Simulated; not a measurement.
# Rb2BrF: single-point calculation

The run: single-point calculation of Rb2BrF (R-3m, 4 atoms in the cell). Method and program: DFT, r2SCAN, plane waves, PAW, no spin polarisation.

The structure was built on a prototype by a generator; it need not be a known phase. The geometry comes from this level: r2SCAN. It belongs to a series of runs on one base structure; here: scf.mixing.beta = 1.0.

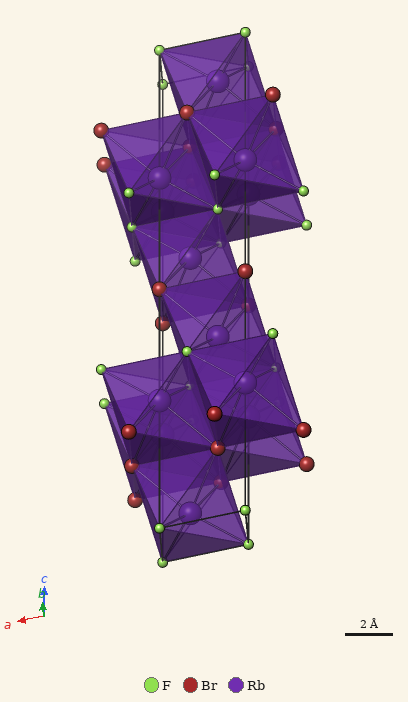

Fig. 1: The structure (polyhedral view of the cell 3 times as large as that of the calculation, set on its symmetry axes, seen at an oblique angle; polyhedra are completed across the faces of the cell). An atom can appear more than once, as a periodic image.

Input
```yaml
crystal:
  lattice:
    - [2.1914543101, 1.2652367358, 7.3537156569]
    - [-2.1914543101, 1.2652367358, 7.3537156569]
    - [0.0, -2.5304734717, 7.3537156569]
  atoms:
    - { symbol: F, position: [1.0, 0.0, 0.0] }
    - { symbol: Br, position: [0.5, 0.5, 0.5] }
    - { symbol: Rb, position: [0.2670661846, 0.2670661846, 0.2670661846] }
    - { symbol: Rb, position: [0.7329338154, 0.7329338154, 0.7329338154] }
kpoints:
  mp_grid: { grid: [6, 6, 6] }
hamiltonian:
  xc: r2scan
scf:
  occupations: { method: fixed }
  n_extra_bands: 5
  mixing: { beta: 1.0 }
  max_iter: 85
output:
  forces: true
  stress: true
  eigenvalues: true
```

Run on 4 threads of Arm Neoverse N1, 98 GiB of memory available, shared host.

Launched with:
```bash
dft run input.yaml --threads 4 --pin off --max-ram 3686MiB --backend cpu --events-out ev --progress --plain --runs-dir out
```

What the program printed
```
basis.fft_grid_basis auto: the FFT boxes are laid along the combinations [[1, 0, -1], [0, 1, -1], [0, 0, 1]] of the cell's own vectors, 4.383, 4.383 and 7.777 Å long. The dense box has 32×32×60 points. Along the cell's own vectors, as sized, it would have 60×60×60, 3.52 times as many. Of the 12 symmetry operations that the crystal satisfies within crystal.symmetry.tolerance (time reversal apart; of a slab, those that keep its plane) the dense box along the cell's own vectors carries 12, and the one as laid loses 8 of those. basis.fft_grid_basis: typed keeps the cell's own vectors: state it where this run's energies or levels are differenced outside the engine with another run's, or held beside a run that keeps those vectors.
scf.n_extra_bands = 5 over 16 filled bands (N_el = 32.0): the run solves 21 bands
Engine: dft, aarch64-unknown-linux-gnu
Pseudopotentials: kind: paw
Pseudopotential: F, paw, valence charge 7, recommended cutoff 500 eV (meta_gga), F.paw
Pseudopotential: Br, paw, valence charge 7, recommended cutoff 500 eV (meta_gga), Br.paw
Pseudopotential: Rb, paw, valence charge 9, recommended cutoff 500 eV (meta_gga), Rb.paw
Functional definition: r2SCAN
  parameter k0 = 0.174
  parameter k1 = 0.065
  parameter a1 = 4.9479
  exchange = r2scan_x(k0 = k0, k1 = k1, a1 = a1)
  correlation = r2scan_c
Crystal: 4 atoms, lattice volume = 122.338 Å³
Basis set: ecut = 500 eV, 3057 PW (Γ), FFT grids on a1−a3, a2−a3, a3, exchange–correlation on 128×128×240 points (64 copies of the dense FFT grid, shifted against one another)
Bands: 21, of which v1, the nominal top of the filled ones, is band 16 counted from 1 (15 counted from 0)
Symmetry: 12 space group operations
Space group: R-3m (ITA 166), of the structure as read, at distance tolerance 5.0e-5 Å
k-points: 32 of 216
Non-local potential: F, projectors of the file, l = 0: 2, l = 1: 2, l = 2: 1
Non-local potential: Br, projectors of the file, l = 0: 2, l = 1: 2, l = 2: 2
Non-local potential: Rb, projectors of the file, l = 0: 3, l = 1: 2, l = 2: 2
PAW form: soft (Blöchl's): semilocal exchange-correlation on the pseudo side does not see the compensation charge
PAW frozen core: F, regenerated for the run's functional (the file was generated under x = pbe(κ = 0.804, μ = 0.2195149727645171), c = pbe(β = 0.06672455060314922))
PAW frozen core: Br, regenerated for the run's functional (the file was generated under x = pbe(κ = 0.804, μ = 0.2195149727645171), c = pbe(β = 0.06672455060314922))
PAW frozen core: Rb, regenerated for the run's functional (the file was generated under x = pbe(κ = 0.804, μ = 0.2195149727645171), c = pbe(β = 0.06672455060314922))
PAW one-centre angular grid: F, 302 points (default); XC on 160 Gauss nodes
PAW one-centre angular grid: Br, 302 points (default); XC on 160 Gauss nodes
PAW one-centre angular grid: Rb, 302 points (default); XC on 160 Gauss nodes
Initial density: superposition of atomic densities (neutral atoms: chi_scale 0, normalization atom), corrected by the library's trained network
Initial wavefunctions: pseudopotential atomic-orbital guess
Functional: x = r2scan, c = r2scan; τ floored in thin density (d = 2e-4 eV/Å³)
SCF iter   1: F=—  HF=-10165.139573 eV  |F-HF|=—  |Δ(HF+E_count)|=         —  Δρ=4.46e-3  dr2=2.41e-2  dr2_τ=2.66e-2  ethr=1.77e-3  ⟨swp⟩=5.3  Hψ=3008  notcnv=0  defer=72
preconditioner: auto → Resta (q_TF=auto, 2.182 Å⁻¹)  ε∞=2.6  [insulator: Δε(μ)=4.880 eV  Ē_g=13.489 eV  n_scr=22 (ndim 8)  ℏωp=17.1 eV  f_vac=0.073  ε∞_Penn≈2.6]
SCF iter   2: F=—  HF=-10165.202769 eV  |F-HF|=—  |Δ(HF+E_count)|=   6.32e-2  Δρ=5.30e-3  dr2=1.86e-2  dr2_τ=1.94e-3  ethr=7.52e-5  ⟨swp⟩=3.0  Hψ=1551  notcnv=0  defer=96
SCF iter   3: F=—  HF=-10165.198330 eV  |F-HF|=—  |Δ(HF+E_count)|=   4.44e-3  Δρ=1.34e-3  dr2=1.81e-3  dr2_τ=1.05e-4  ethr=5.83e-5  ⟨swp⟩=2.1  Hψ=1154  notcnv=0  defer=95
SCF iter   4: F=—  HF=-10165.197952 eV  |F-HF|=—  |Δ(HF+E_count)|=   3.78e-4  Δρ=1.70e-4  dr2=4.32e-5  dr2_τ=5.32e-6  ethr=5.64e-6  ⟨swp⟩=2.0  Hψ=1152  notcnv=0  defer=96
SCF iter   5: F=—  HF=-10165.197965 eV  |F-HF|=—  |Δ(HF+E_count)|=   1.25e-5  Δρ=4.74e-5  dr2=3.03e-6  dr2_τ=2.26e-7  ethr=1.35e-7  ⟨swp⟩=3.0  Hψ=1166  notcnv=0  defer=49
SCF iter   6: F=—  HF=-10165.197967 eV  |F-HF|=—  |Δ(HF+E_count)|=   2.18e-6  Δρ=7.92e-6  dr2=1.30e-7  dr2_τ=5.68e-9  ethr=9.47e-9  ⟨swp⟩=2.0  Hψ=1026  notcnv=0  defer=61
SCF iter   7: F=-10165.197967 eV  HF=-10165.197967 eV  |F-HF|=1.79e-9  |Δ(HF+E_count)|=   1.12e-7  Δρ=1.38e-6  dr2=4.36e-9  dr2_τ=4.51e-10  ethr=3.13e-10  ⟨swp⟩=13.0  Hψ=4459  notcnv=0
SCF 1 converged in 7 iterations: F = -10165.197967 eV  dr2 = 4.36e-9
  greatest PAW one-centre occupation: 0.973 electrons in one spin orbital (limit 2), on the Rb atom at site 3 (counted from 0), in its partial waves of l = 0
```

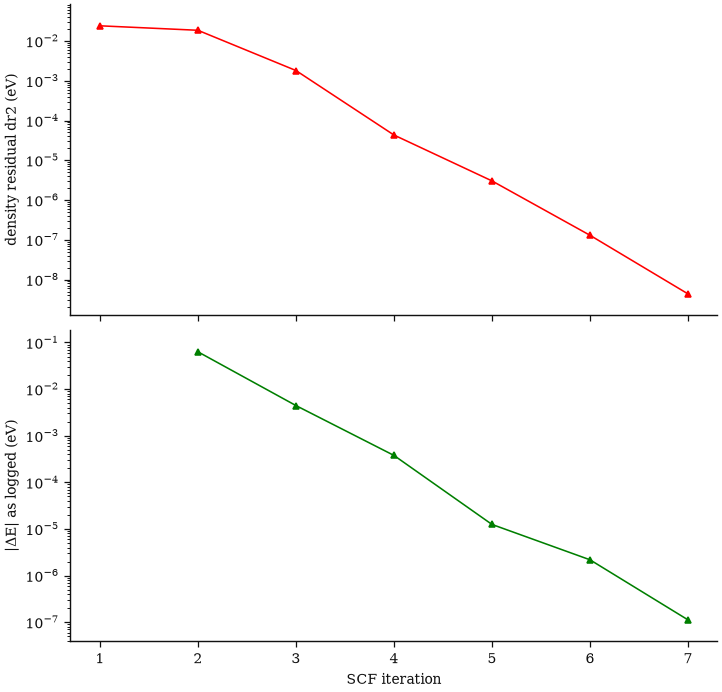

Fig. 2: Convergence of the self-consistent field: density residual dr2 and size of the energy change against the SCF iteration. The residual falls at every step.

```
SCF converged after 7 iterations
Free energy (F): -10165.197967 eV
Harris-Foulkes:  -10165.197967 eV  (|F-HF|=1.79e-9)
Internal energy: -10165.197967 eV  (E = F + TS)
E sigma→0 (E₀):  -10165.197967 eV
Fermi energy:    1.980483 eV
--- Per-component energies (eV) ---
  E_band       = -228.627266
  E_kinetic    = 730.711143
  E_local      = -2032.534850  (includes V_loc(G=0)·N_el)
  E_nonlocal   = 486.799619
  E_hartree    = 623.218976
  E_xc         = -582.262352
  E_vxc        = -537.009055  (∫ρ·V_xc dr)
  E_paw        = -7742.284305  (= ΣΔE_a)
  E_vpaw       = -154.374310  (= ΣTr[D̂ρ^β])
  E_aug_tail   = 0.001050  (compensation charges beyond the density's cutoff)
  E_vtau       = 31.340911  (kinetic-family band-sum trace: ∫τ·v_τ [+ j·A + Jᵃ·Aᵃ] dr)
  E_ewald      = -1648.363808
  E_core_change = -0.483440  (= ΣΔE_core)
  E_smearing   = -0.000000  (= −TS)
  E_closure    = 0.000000  (closes the sum)
  Σ components = -10165.197967   (vs F -10165.197967, Δ=0.00e0)
--- Forces (eV/Å), atoms counted from 1 ---
  atom   1  F      0.00000000     0.00000000    -0.00000000
  atom   2  Br    -0.00000000     0.00000000     0.00000000
  atom   3  Rb     0.00000000     0.00000000    -0.00141629
  atom   4  Rb     0.00000000    -0.00000000     0.00141629
  max |Σ_I F_I| component: 3.16e-30 eV/Å
--- Stress (GPa, compression-positive) ---
       -0.006612       0.000000      -0.000000
        0.000000      -0.006612       0.000000
       -0.000000       0.000000      -0.017092
  P = ⅓ Tr σ = -0.0101 GPa (-0.101 kbar)
--- Band table (eV; the first three rows and the last of 32) ---
  k-point 0: bands = ["-23.5831", "-23.5023", "-19.1715", "-10.9032", "-7.1601", "-7.0142", "-7.0142", "-6.9388", "-6.9388", "-6.9346", "0.1572", "0.2712", "0.2712", "1.2922", "1.9805", "1.9805", "6.6925", "9.2312", "9.4144", "10.2676", "10.2676"]
  k-point 1: bands = ["-23.5710", "-23.5013", "-19.1785", "-10.8741", "-7.2226", "-7.1312", "-7.0525", "-6.9401", "-6.9279", "-6.9088", "0.2208", "0.2922", "0.2994", "1.2807", "1.6687", "1.9200", "7.2801", "9.3153", "9.5560", "10.0828", "10.7295"]
  k-point 2: bands = ["-23.5438", "-23.5020", "-19.1925", "-10.8154", "-7.3360", "-7.2436", "-7.1161", "-6.9549", "-6.9477", "-6.9451", "0.2298", "0.3312", "0.3910", "1.2116", "1.3225", "1.8071", "8.3136", "9.0669", "9.2688", "10.5467", "11.2926"]
  k-point 31: bands = ["-23.5800", "-23.5055", "-19.1715", "-10.9002", "-7.2833", "-7.0154", "-7.0154", "-6.9377", "-6.9377", "-6.8022", "0.2614", "0.2811", "0.2811", "1.0570", "1.9634", "1.9634", "8.0671", "8.0736", "8.8415", "10.8909", "10.8909"]
```

Key numbers

| quantity | value |
| --- | --- |
| outcome | converged |
| space group (tolerance 0.01 Å) | R-3m (166) |
| electrons treated | 32 |
| free energy | −10165.1980 eV |
| Fermi energy | 1.980 eV |
| gap on the k-point mesh | 4.71 eV |
| pressure | −0.01 GPa |
| largest force (length of the vector) | 0.001 eV/Å |
| wall time | 6.8 s (CPU time 25 s) |
| peak memory | 0.67 GiB |

Settings chosen away from the usual ones: scf.mixing.beta = 1.0.
